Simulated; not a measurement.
# λ, α²F and ρ(T) of VW2 in the C11b ordering

How good a conductor is VW2 in the C11b ordering when only phonons scatter, and how much computing does the answer need?

Method: DFT LDA, scalar-relativistic, plane waves, PAW.

The structure was built from a prototype and need not be the compound's stable phase.

## (1) Set-up

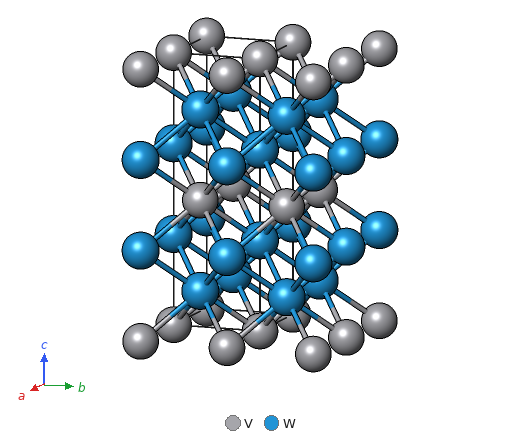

The starting structure, seen slightly off an axis (vanadium grey, tungsten blue). 2×2×1 cells are drawn. This picture shows the conventional cell, with its axes. Some periodic images of atoms are drawn too.

## (2) Rough relaxation

The start is far from rest, so a relaxation with loose thresholds does the first part.

input.yaml reads:

```yaml
crystal:
  lattice:
    - [3.11472, 0.0, 0.0]
    - [0.0, 3.11472, 0.0]
    - [1.55736, 1.55736, 4.67209]
  atoms:
    - { symbol: V, position: [0.0, 0.0, 0.0] }
    - { symbol: W, position: [0.66666667, 0.66666667, 0.66666667] }
    - { symbol: W, position: [0.33333333, 0.33333333, 0.33333333] }
kpoints:
  mp_grid: { grid: [6, 6, 6] }
hamiltonian:
  xc: lda
scf:
  occupations: { method: gaussian, width: 0.1 }
output:
  forces: true
  stress: true
  eigenvalues: true
relax:
  adjacent_minimum: "off"
  f_tol: 0.05
  max_steps: 80
  cell: { stress_tol: 0.5 }
```

The run is started by

```
$ dft run input.yaml --threads 4 --pin off --max-ram 8192MiB --backend cpu --events-out ev --progress --plain --runs-dir out
```

Numbers of over 12 decimals in the logs are rounded to 6 here.

Output:

```text
The last accepted step is kept in <dir> (removed where the run ends without a failure and the disk answers)
Engine: dft, x86_64-unknown-linux-gnu
Pseudopotentials: kind: paw
Pseudopotential: V, paw, valence charge 13, recommended cutoff 420 eV (normal), V.paw
Pseudopotential: W, paw, valence charge 14, recommended cutoff 420 eV (normal), W.paw
Functional definition: SPW92
  exchange = slater_x
  correlation = pw_c
Crystal: 3 atoms, lattice volume = 45.326 Å³
Basis set: ecut = 420 eV, 891 PW (Γ)
Bands: 25, of which v1, the nominal top of the filled ones, is band 21 counted from 1 (20 counted from 0)
Symmetry: 16 space group operations
Space group: I4/mmm (ITA 139), of the structure as read, at distance tolerance 3.6e-5 Å
k-points: 30 of 216
Non-local potential: V, projectors of the file, l = 0: 3, l = 1: 2, l = 2: 3, l = 3: 1
Non-local potential: W, projectors of the file, l = 0: 3, l = 1: 2, l = 2: 2, l = 3: 1
PAW form: soft (Blöchl's): semilocal exchange-correlation on the pseudo side does not see the compensation charge
PAW frozen core: V, regenerated for the run's functional, and the local potential with it (the file was generated under x = pbe(κ = 0.804, μ = 0.219515), c = pbe(β = 0.066725))
PAW frozen core: W, regenerated for the run's functional, and the local potential with it (the file was generated under x = pbe(κ = 0.804, μ = 0.219515), c = pbe(β = 0.066725))
PAW one-centre angular grid: V, 590 points (default); XC on 64 Gauss nodes
PAW one-centre angular grid: W, 590 points (default); XC on 64 Gauss nodes
Initial density: superposition of atomic densities (neutral atoms: chi_scale 0, normalization atom), corrected by the library's trained network
Initial wavefunctions: pseudopotential atomic-orbital guess
Functional: x = slater, c = lda
SCF iter   1: F=—  HF=-23120.369746 eV  |F-HF|=—  |Δ(HF+E_count)|=         —  Δρ=1.27e-2  dr2=1.13e-1  ethr=1.77e-3  ⟨swp⟩=4.7  Hψ=2977  notcnv=0
preconditioner: auto → Kerker (q_TF=auto, 2.683 Å⁻¹)  [metal: Δε(μ)=0.028 eV  Ē_g=4.371 eV  σ=0.100 eV  W_gap=0.16  n_scr=10 (ndim 8)  ℏωp=22.7 eV  f_vac=0.000  D(μ)=1.43/eV (n_scr^D=10)]
SCF iter   2: F=—  HF=-23120.363408 eV  |F-HF|=—  |Δ(HF+E_count)|=   6.34e-3  Δρ=6.47e-3  dr2=2.92e-2  ethr=2.76e-4  ⟨swp⟩=1.0  Hψ=990  notcnv=0
SCF iter   3: F=—  HF=-23120.360881 eV  |F-HF|=—  |Δ(HF+E_count)|=   2.53e-3  Δρ=6.33e-4  dr2=1.11e-4  ethr=7.13e-5  ⟨swp⟩=1.7  Hψ=780  notcnv=0
SCF iter   4: F=—  HF=-23120.360854 eV  |F-HF|=—  |Δ(HF+E_count)|=   2.71e-5  Δρ=1.33e-4  dr2=7.68e-6  ethr=2.72e-7  ⟨swp⟩=2.0  Hψ=998  notcnv=0
SCF iter   5: F=—  HF=-23120.360847 eV  |F-HF|=—  |Δ(HF+E_count)|=   7.21e-6  Δρ=2.65e-5  dr2=3.49e-7  ethr=1.87e-8  ⟨swp⟩=2.0  Hψ=997  notcnv=0  defer=2
SCF iter   6: F=-23120.360847 eV  HF=-23120.360847 eV  |F-HF|=2.18e-8  |Δ(HF+E_count)|=   4.78e-9  Δρ=6.73e-6  dr2=2.98e-8  ethr=2.44e-10  ⟨swp⟩=6.2  Hψ=2902  notcnv=0
SCF 1 converged in 6 iterations: F = -23120.360847 eV  dr2 = 2.98e-8
  greatest PAW one-centre occupation: 1.000 electrons in one spin orbital (limit 2), on the W atom at site 2 (counted from 0), in its partial waves of l = 0
relax step   1: F+E_penalty+E_count = -23120.36084669 eV  Δ(F+E_penalty+E_count) = +0.000e0 eV  max|allowed force component| = 4.354e-1 eV/Å  Δτ_max = 0.0000 Å  P = -12.253 GPa  Ω = 45.326 Å³  (6 SCF iters, dr2 threshold 1.00e-7 eV, accepted)
Crystal: 3 atoms, lattice volume = 40.444 Å³
Basis set: ecut = 420 eV, 779 PW (Γ)
Initial density: handed on by an earlier stage of this run
Initial wavefunctions: those handed on with the density
iter 1 solved again at ethr=1.46e-3 eV; its pass at ethr=3.10e-3 eV (dr2=5.99e-1 eV) is discarded
SCF iter   1: F=—  HF=-23120.318559 eV  |F-HF|=—  |Δ(HF+E_count)|=         —  Δρ=2.68e-2  dr2=6.02e-1  ethr=1.46e-3  ⟨swp⟩=1.0  Hψ=4119  notcnv=0
preconditioner: auto → Kerker (q_TF=auto, 2.735 Å⁻¹)  [metal: Δε(μ)=0.034 eV  Ē_g=4.838 eV  σ=0.100 eV  W_gap=0.19  n_scr=10 (ndim 8)  ℏωp=24.1 eV  f_vac=0.000  D(μ)=2.20/eV (n_scr^D=24)]
SCF iter   2: F=—  HF=-23120.287273 eV  |F-HF|=—  |Δ(HF+E_count)|=   3.13e-2  Δρ=1.39e-2  dr2=1.82e-1  ethr=1.46e-3  ⟨swp⟩=2.0  Hψ=877  notcnv=0
SCF iter   3: F=—  HF=-23120.271157 eV  |F-HF|=—  |Δ(HF+E_count)|=   1.61e-2  Δρ=1.35e-3  dr2=1.94e-3  ethr=4.43e-4  ⟨swp⟩=1.5  Hψ=787  notcnv=0
SCF iter   4: F=—  HF=-23120.270980 eV  |F-HF|=—  |Δ(HF+E_count)|=   1.76e-4  Δρ=5.41e-4  dr2=1.18e-4  ethr=4.74e-6  ⟨swp⟩=2.0  Hψ=986  notcnv=0
SCF iter   5: F=—  HF=-23120.270958 eV  |F-HF|=—  |Δ(HF+E_count)|=   2.22e-5  Δρ=7.10e-5  dr2=4.65e-6  ethr=2.87e-7  ⟨swp⟩=2.0  Hψ=942  notcnv=0
SCF iter   6: F=-23120.270958 eV  HF=-23120.270958 eV  |F-HF|=1.06e-7  |Δ(HF+E_count)|=   5.60e-7  Δρ=1.63e-5  dr2=1.51e-7  ethr=7.32e-10  ⟨swp⟩=7.1  Hψ=3516  notcnv=0
the search or the solves at the SCF's close seem to have found levels that the self-consistency loop had missed (the run counts 1). By its estimate they hold under 1e-12 electrons; where the run keeps them, the occupations were computed again with them
SCF 2 converged in 6 iterations: F = -23120.270958 eV  dr2 = 1.51e-7
relax step   2: F+E_penalty+E_count = -23120.27095757 eV  Δ(F+E_penalty+E_count) = +8.989e-2 eV  max|allowed force component| = 1.699e-1 eV/Å  Δτ_max = 0.0360 Å  P = +22.127 GPa  Ω = 40.444 Å³  energy of the carried Pulay correction = +1.628e-3 eV  (6 SCF iters, dr2 threshold 3.00e-7 eV, rejected (line search))
Crystal: 3 atoms, lattice volume = 43.407 Å³
Basis set: ecut = 420 eV, 859 PW (Γ)
iter 1 solved again at ethr=6.47e-4 eV; its pass at ethr=3.10e-3 eV (dr2=2.65e-1 eV) is discarded
SCF iter   1: F=—  HF=-23120.476115 eV  |F-HF|=—  |Δ(HF+E_count)|=         —  Δρ=1.70e-2  dr2=2.67e-1  ethr=6.47e-4  ⟨swp⟩=1.0  Hψ=4249  notcnv=0
preconditioner: auto → Kerker (q_TF=auto, 2.702 Å⁻¹)  [metal: Δε(μ)=0.043 eV  Ē_g=4.599 eV  σ=0.100 eV  W_gap=0.24  n_scr=10 (ndim 8)  ℏωp=23.2 eV  f_vac=0.000  D(μ)=1.52/eV (n_scr^D=10)]
SCF iter   2: F=—  HF=-23120.462141 eV  |F-HF|=—  |Δ(HF+E_count)|=   1.40e-2  Δρ=8.39e-3  dr2=7.36e-2  ethr=6.47e-4  ⟨swp⟩=2.0  Hψ=874  notcnv=0
SCF iter   3: F=—  HF=-23120.456032 eV  |F-HF|=—  |Δ(HF+E_count)|=   6.11e-3  Δρ=6.76e-4  dr2=3.93e-4  ethr=1.80e-4  ⟨swp⟩=1.6  Hψ=784  notcnv=0
SCF iter   4: F=—  HF=-23120.455969 eV  |F-HF|=—  |Δ(HF+E_count)|=   6.34e-5  Δρ=2.51e-4  dr2=3.32e-5  ethr=9.58e-7  ⟨swp⟩=2.0  Hψ=1001  notcnv=0
SCF iter   5: F=—  HF=-23120.455968 eV  |F-HF|=—  |Δ(HF+E_count)|=   9.87e-7  Δρ=6.30e-5  dr2=2.88e-6  ethr=8.11e-8  ⟨swp⟩=2.0  Hψ=1001  notcnv=0
SCF iter   6: F=—  HF=-23120.455970 eV  |F-HF|=—  |Δ(HF+E_count)|=   2.08e-6  Δρ=8.72e-6  dr2=3.06e-8  ethr=7.01e-9  ⟨swp⟩=1.8  Hψ=793  notcnv=0
SCF iter   7: F=—  HF=-23120.455970 eV  |F-HF|=—  |Δ(HF+E_count)|=   1.01e-8  Δρ=2.85e-6  dr2=4.79e-9  ethr=7.32e-12  ⟨swp⟩=5.8  Hψ=3139  notcnv=0
SCF iter   8: F=-23120.455970 eV  HF=-23120.455970 eV  |F-HF|=2.18e-11  |Δ(HF+E_count)|=  5.86e-10  Δρ=4.22e-7  dr2=5.07e-11  ethr=7.32e-12  ⟨swp⟩=4.0  Hψ=2167  notcnv=0
SCF 3 converged in 8 iterations: F = -23120.455970 eV  dr2 = 5.07e-11
relax step   3: F+E_penalty+E_count = -23120.45596984 eV  Δ(F+E_penalty+E_count) = -9.512e-2 eV  max|allowed force component| = 7.053e-2 eV/Å  Δτ_max = 0.0200 Å  P = -1.243 GPa  Ω = 43.407 Å³  energy of the carried Pulay correction = +6.187e-4 eV  (8 SCF iters, accepted)
[...]
relax step   4: F+E_penalty+E_count = -23120.45718248 eV  Δ(F+E_penalty+E_count) = -1.213e-3 eV  max|allowed force component| = 1.340e-2 eV/Å  Δτ_max = 0.0033 Å  P = -0.065 GPa  Ω = 43.220 Å³  energy of the carried Pulay correction = +6.804e-4 eV  (6 SCF iters, dr2 threshold 3.00e-7 eV, accepted)
Initial wavefunctions: pseudopotential atomic-orbital guess (no wavefunctions were taken with the density)
iter 1 solved again at ethr=1.94e-8 eV; its pass at ethr=3.10e-3 eV (dr2=7.97e-6 eV) is discarded
SCF iter   1: F=—  HF=-23120.456622 eV  |F-HF|=—  |Δ(HF+E_count)|=         —  Δρ=7.68e-5  dr2=3.44e-7  ethr=1.94e-8  ⟨swp⟩=3.8  Hψ=5140  notcnv=0
preconditioner: auto → Kerker (q_TF=auto, 2.704 Å⁻¹)  [metal: Δε(μ)=0.078 eV  Ē_g=4.575 eV  σ=0.100 eV  W_gap=0.41  n_scr=10 (ndim 8)  ℏωp=23.3 eV  f_vac=0.000  D(μ)=1.83/eV (n_scr^D=12)]
SCF iter   2: F=—  HF=-23120.456620 eV  |F-HF|=—  |Δ(HF+E_count)|=   2.31e-6  Δρ=4.20e-5  dr2=1.29e-7  ethr=8.39e-10  ⟨swp⟩=2.1  Hψ=1161  notcnv=0
iter 3 did not close the SCF: its close was put off for the readings that it lacked (scf_convergence_deferred on its scf_iter line)
SCF iter   3: F=-23120.456620 eV  HF=-23120.456620 eV  |F-HF|=0.00e0  |Δ(HF+E_count)|=   3.07e-8  Δρ=2.85e-6  dr2=6.96e-10  ethr=3.14e-10  ⟨swp⟩=2.5  Hψ=1190  notcnv=0
iter 4 did not close the SCF: its close was put off for the readings that it lacked (scf_convergence_deferred on its scf_iter line)
SCF iter   4: F=-23120.456620 eV  HF=-23120.456620 eV  |F-HF|=3.38e-10  |Δ(HF+E_count)|=  1.27e-10  Δρ=9.43e-7  dr2=5.23e-10  ethr=1.70e-12  ⟨swp⟩=2.0  Hψ=1304  notcnv=0
iter 5 did not close the SCF: its close was put off for the readings that it lacked (scf_convergence_deferred on its scf_iter line)
SCF iter   5: F=-23120.456620 eV  HF=-23120.456620 eV  |F-HF|=8.00e-11  |Δ(HF+E_count)|=  1.09e-11  Δρ=4.22e-7  dr2=9.30e-11  ethr=1.28e-12  ⟨swp⟩=1.0  Hψ=750  notcnv=0
SCF iter   6: F=-23120.456620 eV  HF=-23120.456620 eV  |F-HF|=7.28e-12  |Δ(HF+E_count)|=    0.00e0  Δρ=5.42e-8  dr2=1.48e-12  ethr=1.00e-12  ⟨swp⟩=1.6  Hψ=1667  notcnv=0
SCF 5 converged in 6 iterations: F = -23120.456620 eV  dr2 = 1.48e-12
relax step   5: F+E_penalty+E_count = -23120.45661990 eV  Δ(F+E_penalty+E_count) = +5.626e-4 eV  max|allowed force component| = 1.319e-2 eV/Å  Δτ_max = 0.0000 Å  P = -0.082 GPa  Ω = 43.220 Å³  stress off target by 1.15e-1 GPa  SCF on the basis re-selected at this cell (its energy is not comparable with the rows above)  (6 SCF iters)
basis re-selected at this cell: Δ(F+E_penalty+E_count) = +5.626e-4 eV, ΔP = -0.016 GPa vs the last step (what re-selecting the basis moved, of the pressure what is left beyond the Pulay correction that the steps carried, after the strain that the cell walked since its last selection, with what the two solves' SCF thresholds leave and, on support functions, any second-order correction that the steps lacked; it is no m [...]
SCF converged after 6 iterations
Free energy (F): -23120.456620 eV
Harris-Foulkes:  -23120.456620 eV  (|F-HF|=7.28e-12)
Internal energy: -23120.447448 eV  (E = F + TS)
E sigma→0 (E₀):  -23120.452034 eV
Entropy (-TS):   -0.009172 eV (-3.057 meV/atom)
Fermi energy:    21.114449 eV
--- Per-component energies (eV) ---
  E_band       = -272.331657
  E_kinetic    = 1242.503000
  E_local      = -2019.834245  (includes V_loc(G=0)·N_el)
  E_nonlocal   = -27.918492
  E_hartree    = 818.735238
  E_xc         = -661.591892
  E_vxc        = -645.586936  (∫ρ·V_xc dr)
  E_paw        = -17681.056016  (= ΣΔE_a)
  E_vpaw       = -458.965624  (= ΣTr[D̂ρ^β])
  E_aug_tail   = 0.000130  (compensation charges beyond the density's cutoff)
  E_ewald      = -4792.197626
  E_core_change = 0.912456  (= ΣΔE_core)
  E_smearing   = -0.009172  (= −TS)
  E_closure    = -0.000000  (closes the sum)
  Σ components = -23120.456620   (vs F -23120.456620, Δ=0.00e0)
--- Forces (eV/Å), atoms counted from 1 ---
  atom   1  V      0.00000000    -0.00000000     0.00000000
  atom   2  W      0.00000000     0.00000000    -0.01318522
  atom   3  W      0.00000000     0.00000000     0.01318522
  max |Σ_I F_I| component: 3.16e-30 eV/Å
--- Stress (GPa, compression-positive) ---
       -0.064713      -0.000000       0.000000
       -0.000000      -0.064713       0.000000
        0.000000       0.000000      -0.115239
  P = ⅓ Tr σ = -0.0816 GPa (-0.816 kbar)
--- Band table (eV; the first three rows and the last of 30) ---
  k-point 0: bands = [... 17 lower, 20.7593, 20.7887, 20.7887, 22.5599, 22.5599, 22.8907, 22.8907, 23.6337]
  k-point 1: bands = [... 17 lower, 20.7295, 20.7295, 20.8860, 21.7605, 21.7605, 23.3872, 23.4879, 23.7132]
  k-point 2: bands = [... 17 lower, 20.5882, 20.5882, 21.2318, 21.2318, 21.2560, 22.4730, 22.6528, 23.8910]
  k-point 29: bands = [... 17 lower, 19.3681, 19.5597, 21.2196, 22.2099, 23.3602, 23.4516, 24.0706, 25.2487]
--- Relaxed structure (4 steps of the walk, 3 accepted, 1 SCFs on fresh bases) ---
  F+E_penalty+E_count = -23120.45661990 eV   max|allowed force component| = 1.319e-2 eV/Å   (the final SCF, on the basis selected at the relaxed cell)
  cell:  # Å, volume = 43.2197 Å³
    - [3.070972, 0, 0.0]
    - [0, 3.070972, 0]
    - [1.535486, 1.535486, 4.582796]
  atoms:
    - { symbol: V, position: [0, 0, 0] }
    - { symbol: W, position: [0.664172, 0.664172, 0.671657] }
    - { symbol: W, position: [0.335828, 0.335828, 0.328343] }
```

The job ended after 3.5 s (4 threads of Intel Xeon Platinum 8375C at 2.90GHz (Ice Lake), shared host; peak memory 0.44 GiB).

This run has no spin polarisation, although V can carry a moment.

Relaxation path:

| step | energy less that of the first step (eV) | largest force component (eV/Å) | pressure (GPa) | volume (Å³) |
| --- | --- | --- | --- | --- |
| 1 | 0.0000 | 0.4354 | -12.25 | 45.33 |
| 2 | 0.0899 | 0.1699 | 22.13 | 40.44 |
| 3 | -0.0951 | 0.0705 | -1.24 | 43.41 |
| 4 | -0.0963 | 0.0134 | -0.07 | 43.22 |
| 5* | -0.0958 | 0.0132 | -0.08 | 43.22 |

Relaxation steps marked * repeat the geometry before them on a plane-wave basis chosen anew for their cell, so energy and pressure can jump there. Relaxation step 2 was tried and not accepted.

Forces are held to the 16 operations that the run works with; a distortion that breaks them can't arise in this run.

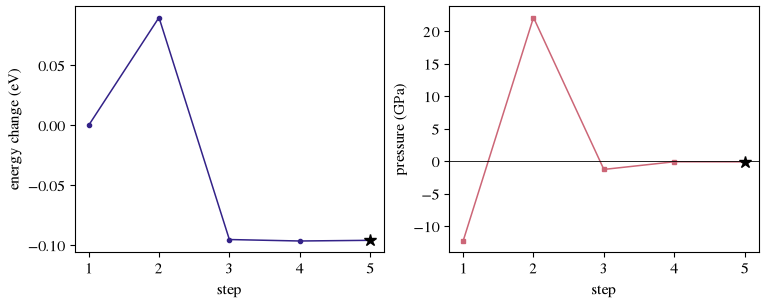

Energy and pressure along the relaxation. Stars mark steps on a basis chosen anew.

| conventional cell, symmetrised | before | after | change |
| --- | --- | --- | --- |
| a (Å) | 3.115 | 3.071 | -1.4 % |
| b (Å) | 3.115 | 3.071 | -1.4 % |
| c (Å) | 9.344 | 9.166 | -1.9 % |
| volume (Å³/atom) | 15.11 | 14.41 | -4.6 % |

The atoms that moved most (Å, as changes of fractional coordinates times the final cell):

| atom | dx | dy | dz | length |
| --- | --- | --- | --- | --- |
| W3 | 0.000 | 0.000 | -0.023 | 0.023 |
| W2 | 0.000 | 0.000 | 0.023 | 0.023 |

Final coordinates:

```xyz
3
Lattice="3.0710 0.0000 0.0000 0.0000 3.0710 0.0000 1.5355 1.5355 4.5828" Properties=species:S:1:pos:R:3 pbc="T T T"
V     0.0000    0.0000    0.0000
W     3.0710    3.0710    3.0781
W     1.5355    1.5355    1.5047
```

This step gave:

| Item | Value |
| --- | --- |
| pressure | -0.08155 GPa |
| volume per atom | 14.41 Å³ |
| metallic on mesh | yes |
| gap on the k-mesh | 0 eV |

The largest force is now 0.013 eV/Å and the largest stress component 0.12 GPa.

## (3) Relaxation

Lattice constant and positions set the bands and the force constants, so the cell is relaxed first.

input.yaml reads:

```yaml
crystal:
  lattice:
    - [3.0709717435, 0.0, 0.0]
    - [0.0, 3.0709717435, 0.0]
    - [1.5354858718, 1.5354858718, 4.5827964605]
  atoms:
    - { symbol: V, position: [0.0, 0.0, 0.0] }
    - { symbol: W, position: [0.6641716466, 0.6641716466, 0.6716567068] }
    - { symbol: W, position: [0.3358283534, 0.3358283534, 0.3283432932] }
kpoints:
  mp_grid: { grid: [10, 10, 10] }
hamiltonian:
  xc: lda
scf:
  occupations: { method: gaussian, width: 0.1 }
output:
  forces: true
  stress: true
  eigenvalues: true
  write_density: true
  write_potential: true
  elf: true
  volumetric_format: npy
relax:
  adjacent_minimum: "off"
  f_tol: 0.005
  max_steps: 80
  cell: { stress_tol: 0.05 }
```

Output:

```text
[the first part of the log is left out]
  E_paw        = -17681.212720  (= ΣΔE_a)
  E_vpaw       = -459.204047  (= ΣTr[D̂ρ^β])
  E_aug_tail   = 0.000131  (compensation charges beyond the density's cutoff)
  E_ewald      = -4795.480483
  E_core_change = 0.912456  (= ΣΔE_core)
  E_smearing   = -0.005785  (= −TS)
  E_closure    = -0.000000  (closes the sum)
  Σ components = -23120.464115   (vs F -23120.464115, Δ=0.00e0)
--- Forces (eV/Å), atoms counted from 1 ---
  atom   1  V     -0.00000000     0.00000000     0.00000000
  atom   2  W      0.00000000     0.00000000     0.00456879
  atom   3  W     -0.00000000    -0.00000000    -0.00456879
  max |Σ_I F_I| component: 8.67e-19 eV/Å
--- Stress (GPa, compression-positive) ---
       -0.009635      -0.000000       0.000000
       -0.000000      -0.009635       0.000000
        0.000000       0.000000       0.005728
  P = ⅓ Tr σ = -0.0045 GPa (-0.045 kbar)
--- Band table (eV; the first three rows and the last of 102) ---
[...]
--- Relaxed structure (3 steps of the walk, 2 accepted, 1 SCFs on fresh bases) ---
[...]
cell:  # Å, volume = 43.1311 Å³
    - [3.067706, 0, -1.6734964926323136e-11]
    - [0, 3.067706, -1.6734965068658954e-11]
    - [1.533853, 1.533853, 4.583139]
  atoms:
    - { symbol: V, position: [0, 0, 0] }
    - { symbol: W, position: [0.664170, 0.664170, 0.671659] }
    - { symbol: W, position: [0.335830, 0.335830, 0.328341] }
```

Wall time 6.8 s (4 threads); peak memory 0.5 GiB; 24 s of CPU time.

The steps of the relaxation:

| step | energy less that of the first step (eV) | largest force component (eV/Å) | pressure (GPa) | volume (Å³) |
| --- | --- | --- | --- | --- |
| 1 | 0.0000 | 0.0064 | -0.61 | 43.22 |
| 2 | 0.0003 | 0.0492 | 0.95 | 43.00 |
| 3 | -0.0002 | 0.0046 | 0.00 | 43.13 |
| 4 | -0.0002 | 0.0046 | 0.00 | 43.13 |

The log counts 1 steps on a newly chosen plane-wave basis, not all of them marked here; energy and pressure can jump at such steps. Relaxation step 2 was tried and not accepted.

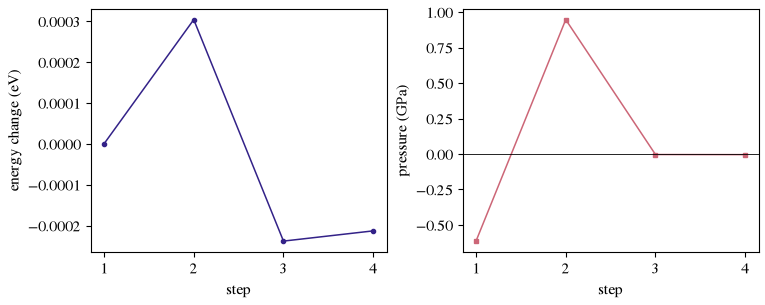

Energy and pressure along the relaxation.

| conventional cell, symmetrised | before | after | change |
| --- | --- | --- | --- |
| a (Å) | 3.071 | 3.068 | -0.1 % |
| b (Å) | 3.071 | 3.068 | -0.1 % |
| c (Å) | 9.166 | 9.166 | +0.0 % |
| volume (Å³/atom) | 14.41 | 14.38 | -0.2 % |

Final coordinates:

```xyz
3
Lattice="3.0677 0.0000 0.0000 0.0000 3.0677 0.0000 1.5339 1.5339 4.5831" Properties=species:S:1:pos:R:3 pbc="T T T"
V     0.0000    0.0000    0.0000
W     3.0677    3.0677    3.0783
W     1.5339    1.5339    1.5048
```

Numbers from this step:

```
pressure        : -0.004514 GPa
volume per atom : 14.38 Å³
```

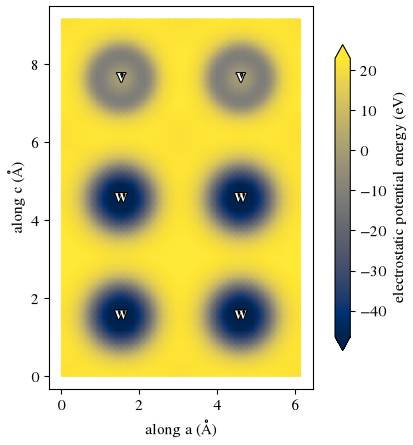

Electrostatic potential energy in the ac plane of the conventional cell at fractional y = 0.000, with atoms of V and W within 0.2 Å of it. With pseudopotentials it is smooth inside the atoms' cores, unlike the true potential. The map starts off the cell's origin, so that atoms lie inside it.

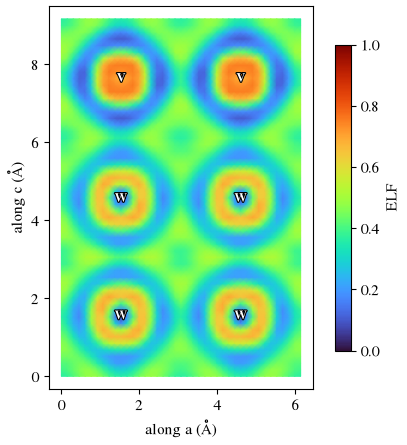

ELF in the ac plane of the conventional cell at fractional y = 0.000, with atoms of V and W within 0.2 Å of it. It is the smooth field of the valence electrons, not physical close to the nuclei. The map starts off the cell's origin, so that atoms lie inside it.

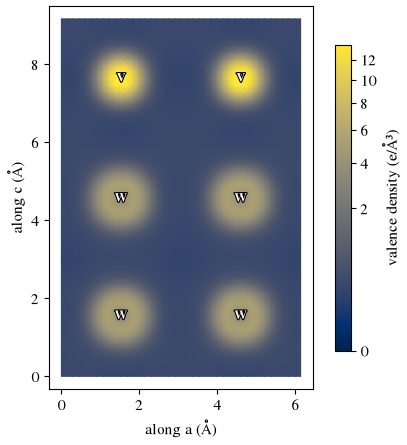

Valence density in the ac plane of the conventional cell at fractional y = 0.000, with atoms of V and W within 0.2 Å of it. It is the smooth field of the valence electrons, not physical close to the nuclei. The map starts off the cell's origin, so that atoms lie inside it. The colour scale is stretched toward low values.

The largest force is now 0.0046 eV/Å and the largest stress component 0.0096 GPa.

(Part 1 of 3 ends here.)

[Logs are printed without paths, hosts, clocks, repeated set-up lines and the standing remarks that a program may print on its own settings, such as how far it seeks lower states.]

[Hosts, paths, dates, database ids (printed as entryN), source tags and the programs' standing remarks are cut or masked in the printed files.]
